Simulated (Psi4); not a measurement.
**CH4ClSi (SMILES C[SiH]Cl), step by step**

Aim: a geometry optimisation (UBLYP/6-31G*), then vibrational wavenumbers of CH4ClSi. 

The results are computed with Psi4 1.11.

## 1. The structure to begin with

The species is CH4ClSi (7 atoms), typed as a doublet with charge 0. As SMILES, `C[SiH]Cl`. The shape was changed from the relaxed one by the stated rule. The run starts from this shape.

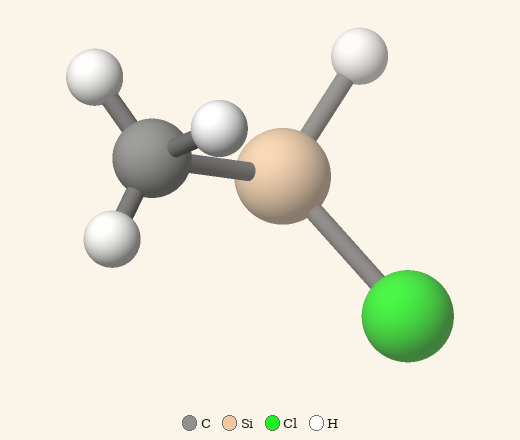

The structure, seen from a chosen angle (carbon grey, silicon light orange, chlorine green, hydrogen white).

## 2. A geometry optimisation at UBLYP/6-31G(d) (density fitting, Cartesian functions) (run 1)

File job.in:

```
memory 1600 MB

molecule {
  0 2
  C
  Si 1 r2
  Cl 2 r3 1 a3
  H 1 r4 2 a4 3 d4
  H 1 r5 4 a5 2 d5
  H 1 r6 4 a6 5 d6
  H 2 r7 1 a7 6 d7

  r2 = 1.927631
  r3 = 2.019925
  a3 = 113.12697
  r4 = 1.057996
  a4 = 112.38778
  d4 = 172.28866
  r5 = 1.199587
  a5 = 104.03684
  d5 = 104.74407
  r6 = 0.982137
  a6 = 119.55791
  d6 = 118.78447
  r7 = 1.529487
  a7 = 115.30628
  d7 = -172.36683
}

set {
  basis 6-31G*
  reference uks
  geom_maxiter 60
}

result, w = opt('blyp', return_wfn=True)
```

Command:

```sh
$ psi4 job.in job.out -n 1
```

job.out:

```text
Psi4 1.11 release

gradient() will perform analytic gradient computation.

   => Loading Basis Set <=

    Name: 6-31G*
    Role: ORBITAL
    Keyword: BASIS

         ---------------------------------------------------------
                                   SCF
                              UKS Reference
                        1 Threads,   1525 MiB Core
         ---------------------------------------------------------

  ==> Geometry <==

    Molecular point group: c1
    Full point group: C1

    Geometry (in Angstrom), charge = 0, multiplicity = 2:

[... 169 lines left out ...]
   @S^2 Expected:                7.500000000E-01
[... 391 lines left out ...]
   @DF-UKS iter   5:  -790.13235710786978   -1.75103e-06   8.39250e-06 DIIS
[... 168 lines left out ...]
	   Step    Total Energy     Delta E     Max Force     RMS Force      Max Disp      RMS Disp
[... 174 lines left out ...]
    VV10 Nonlocal Energy =                  0.0000000000000000
[... 288 lines left out ...]
    Final Occupation by Irrep:
[... 271 lines left out ...]
  Energy and wave function converged.
[... 280 lines left out ...]
   @DF-UKS iter   3:  -790.13532438244283   -1.67906e-06   2.57984e-06 DIIS
[... 209 lines left out ...]
	  Convergence Criteria     1.00e-06 *    3.00e-04 *             o    1.20e-03 *             o
[... 15 lines left out ...]
    Final optimized geometry and variables:
    Molecular point group: c1
    Full point group: C1

    Geometry (in Angstrom), charge = 0, multiplicity = 2:

    C
    SI            1          r2
    CL            2          r3      1          a3
    H             1          r4      2          a4      3          d4
    H             1          r5      4          a5      2          d5
    H             1          r6      4          a6      5          d6
    H             2          r7      1          a7      6          d7

    a3        =  109.9371109441
    a4        =  109.4086428777
    a5        =  108.4972021169
    a6        =  108.4008949885
    a7        =  110.8531018914
    d4        =  176.5673047818
    d5        =  120.5432139253
    d6        =  117.6992222949
    d7        =  179.2605872549
    r2        =    1.9045111086
    r3        =    2.1167050186
    r4        =    1.1035023156
    r5        =    1.1042749942
    r6        =    1.1008971225
    r7        =    1.5072048023

    Psi4 run time: 0:00:32.23

[set-up sections that repeat, and orbital energies of the middle runs, are left out above]
```

On the terminal:

```text
Optimizer: Optimization complete!
```

Run time: 34 s. Hardware: 1 thread of Intel Xeon 6975P-C (Granite Rapids), shared host; peak memory 0.49 GiB.

The path in brief:

```
step  energy from the first frame kept (eV)  largest force (eV/Å)
   0                                 0.0000                7.3433
   1                                -0.5765                1.8717
   2                                -0.6496                0.3287
   3                                -0.6564                0.1233
   4                                -0.6571                0.0425
   5                                -0.6572                0.0070
```

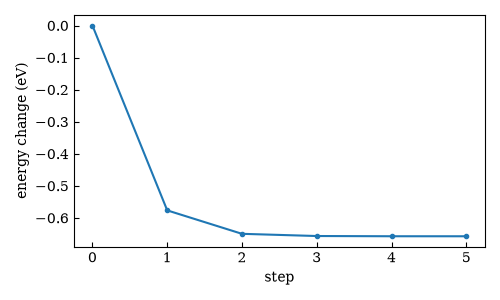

Energy along the run.

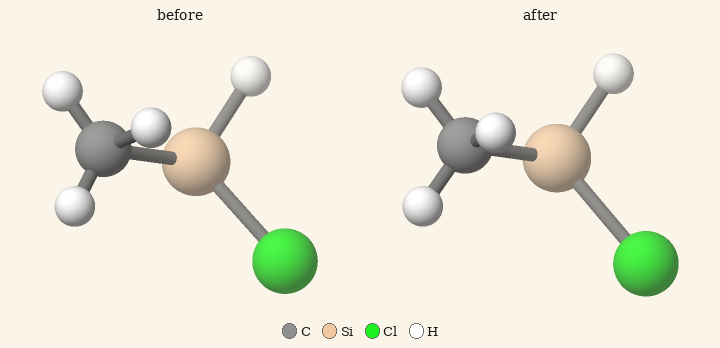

Before and after, at one scale.

After the run. Bond lengths: C1–Si2 1.905 Å, Si2–Cl3 2.117 Å, C1–H4 1.104 Å, C1–H5 1.104 Å, C1–H6 1.101 Å, Si2–H7 1.507 Å. Angles: C1–Si2–Cl3 109.9°, C1–Si2–H7 110.9°, Cl3–Si2–H7 106.3°, Si2–C1–H4 109.4°, Si2–C1–H5 110.4°, Si2–C1–H6 111.5°, H4–C1–H5 108.5°, H4–C1–H6 108.4°, H5–C1–H6 108.5°.

## 3. The harmonic vibrations at UBLYP/6-31G(d) (density fitting, Cartesian functions) (run 2)

File ch4clsi.inp:

```
memory 1600 mb

molecule {
  0 2
  C     -0.588731     0.505786    -0.479537
  Si     1.050076    -0.371546    -0.065098
  Cl     0.662790    -2.331646     0.633800
  H     -0.381066     1.545980    -0.783823
  H     -1.250164     0.524786     0.404526
  H     -1.118639     0.002132    -1.302644
  H      1.772083     0.339483     1.050613
  symmetry c1
}

set reference uks
set t 298.15
set rotational_symmetry_number 1

result = frequency('blyp/6-31G*')
print_variables()
```

Command:

```sh
$ psi4 -n 1 ch4clsi.inp ch4clsi.out
```

ch4clsi.out:

```text
Psi4 1.11 release

         ----------------------------------------------------------
                                   FINDIF
         ----------------------------------------------------------

  Using finite-differences of gradients to determine vibrational frequencies and
  normal modes. Resulting frequencies are only valid at stationary points.
    Generating geometries for use with 3-point formula.
    Displacement size will be 5.00e-03.
    Number of atoms is 7.
    Number of irreps is 1.
    Number of SALCs is 18.
    Translations projected? 1. Rotations projected? 0.
    Index of SALCs per irrep:
      1 :  0  1  2  3  4  5  6  7  8  9  10  11  12  13  14  15  16  17
    Number of SALCs per irrep:
      Irrep 1: 18
    Number of geometries (including reference) is 37.
    Number of displacements per irrep:
      Irrep 1: 36
 37 displacements needed ...

[... 697 lines left out ...]
   @DF-UKS iter   1:  -789.83374526080365   -1.09251e-01   1.23681e-02 ADIIS/DIIS
[... 660 lines left out ...]
   @DF-UKS iter   5:  -790.13495156673105   -2.06275e-03   3.65213e-04 ADIIS/DIIS
[... 644 lines left out ...]
   @DF-UKS iter  10:  -790.13532424100640   -1.67904e-09   2.01653e-07 DIIS
[... 652 lines left out ...]
   @Spin Contamination Metric:   9.906032404E-04
[... 660 lines left out ...]
   @S   Observed:                5.000000000E-01
[... 623 lines left out ...]
    Empirical Dispersion Energy =           0.0000000000000000
[... 761 lines left out ...]
                           Total Energy        Delta E     RMS |[F,P]|
[... 812 lines left out ...]
  "SCF TOTAL ENERGY"             =>    -790.135324398120
[... 6 lines left out ...]
  Array Variable Map:
  ----------------------------------------------------------------------------
  "BLYP DIPOLE GRADIENT"         =>      -0.321229041024 ... -0.272612453382 21 by 3
  "BLYP TOTAL GRADIENT"          =>       0.000059729448 ... 0.000004394461 7 by 3
  "BLYP TOTAL HESSIAN"           =>       0.378702401157 ... 0.095482826746 21 by 21
  "CURRENT DIPOLE"               =>      -0.251714573539 ... -0.273465895883 1 by 3
  "CURRENT DIPOLE GRADIENT"      =>      -0.321229041024 ... -0.272612453382 21 by 3
  "CURRENT GRADIENT"             =>       0.000059729448 ... 0.000004394461 7 by 3
  "CURRENT HESSIAN"              =>       0.378702401157 ... 0.095482826746 21 by 21
  "DFT TOTAL GRADIENT"           =>       0.000059729448 ... 0.000004394461 7 by 3
  "SCF DIPOLE"                   =>      -0.251714573539 ... -0.273465895883 1 by 3
  "SCF TOTAL ENERGIES"           =>    -789.724251010131 ... -790.135324398120 1 by 14
  "SCF TOTAL GRADIENT"           =>       0.000059729448 ... 0.000004394461 7 by 3

    Psi4 run time: 0:03:20.39

[set-up sections that repeat, and orbital energies of the middle runs, are left out above]
```

On the terminal:

```text
Warning: used thermodynamics relations inappropriate for low-frequency modes: ['138.9958' '184.5088' '478.2753' '535.2460']
```

Run time: 3.4 min. Hardware: 1 thread of Intel Xeon 6975P-C (Granite Rapids), shared host; peak memory 0.48 GiB.

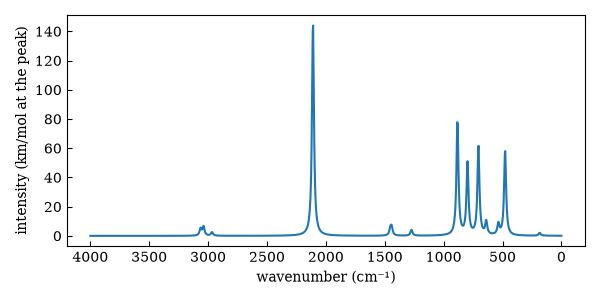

Harmonic infrared spectrum, unscaled, lines broadened by 10 cm⁻¹.

## 4. Outcome

| quantity | value |
| --- | --- |
| run 1, UBLYP/6-31G*: total energy at the end | -790.13532 Eh |
| run 1, UBLYP/6-31G*: dipole moment | 2.28 D |
| run 1, UBLYP/6-31G*: HOMO energy (highest over α and β) | -4.84 eV |
| run 1, UBLYP/6-31G*: LUMO energy (lowest over α and β) | -3.45 eV |
| run 1, UBLYP/6-31G*: ⟨S²⟩ | 0.751 |
| run 2, UBLYP/6-31G*: lowest harmonic wavenumber | 139 cm⁻¹ |
| run 2, UBLYP/6-31G*: highest harmonic wavenumber | 3064 cm⁻¹ |
| run 2, UBLYP/6-31G*: zero-point energy | 117.9 kJ/mol |
| run 2, UBLYP/6-31G*: ideal-gas entropy at 298.15 K (symmetry number 1 as used) | 72.7 cal/(mol K) |

**Reading.** The optimisation (run 1, UBLYP/6-31G*) took 6 steps and changed the energy by -0.657 eV. All 15 modes are real, so the shape is a minimum at this level.
